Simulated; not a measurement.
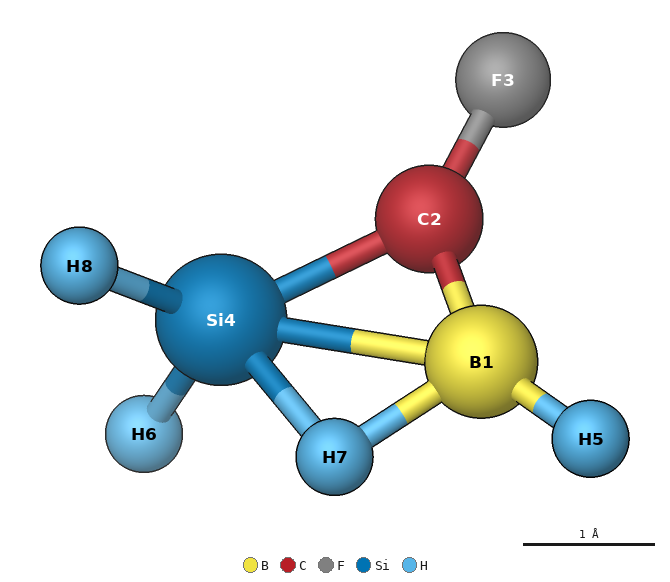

Computed geometry: PBE0-D4/def2-TZVP optimisation. No frequency run is at hand to confirm it as a minimum.

Which bond is the longest?

Answer. B1–Si4, 2.140 Å.

What is the dihedral angle C2–Si4–H7–B1?

Answer. 0° in size, that is syn (eclipsed).

Cost: the PBE0-D4/def2-TZVP run behind this (8 atoms in its input) took 24 s on 2 threads of Arm Neoverse V2. The host was shared, so the time is rough. The program was a development build.
